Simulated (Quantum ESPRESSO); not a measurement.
# Energy and gap at +3 % biaxial strain: honeycomb InAs, 1 layer

How the rows were computed: Quantum ESPRESSO 7.5 driven by ASE, PBE, GBRV ultrasoft, ESM (bc1); atomic heights clamped; cell area 16.463 Å² at zero strain.

```tsv
strain (%)	energy (meV a cell)	gap on the mesh (eV)
−3	65.40	1.060
−1.5	16.16	0.923
0	0.00	0.792
+1.5	11.86	0.602
```

To predict: What are energy and gap at +3 %, and how stiff is the sheet?

**Worked estimate.** About zero, E'' = (16.16 + 11.86 − 2 × 0.00)/1.5² = 12.45 meV per %² and E' = (11.86 − 16.16)/3 = −1.43 meV per %. With E = A K ε², where K = (C11 + C22)/2 + C12 (C11 + C12 for a hexagonal sheet), K = 12.45 × 10/(2 × 16.463) × 16.02 = 61 N/m. The parabola gives E(+3 %) = 0.00 + 3 × (−1.43) + 4.5 × 12.45 = 51.7 meV. Continuing the last slope, the gap is 2 × 0.602 − 0.792 = 0.412 eV.

**Check.** E = 47.5 meV and the gap 0.436 eV. The parabola misses by +4.2 meV, too high, since bonds soften under tension. The gap's line misses by −0.024 eV.

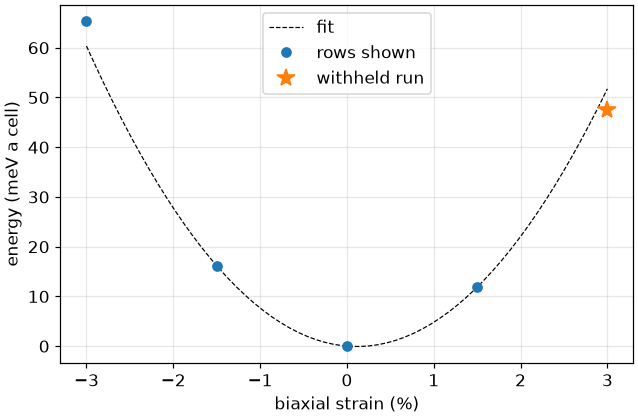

The rows shown, the fit and the withheld run.

Caveats: Clamped heights stiffen sheets with several planes. Semilocal gap, no spin-orbit coupling.

Measured cost: 3.4 min on 2 MPI ranks of Arm Neoverse V2, shared host (Quantum ESPRESSO, whole script of 5 runs, PBE, InAs, k-mesh 12×12×1, cutoff 40 Ry).

[Logs are printed without paths, hosts, clocks, repeated set-up lines and the standing remarks that a program may print on its own settings, such as how far it seeks lower states.]
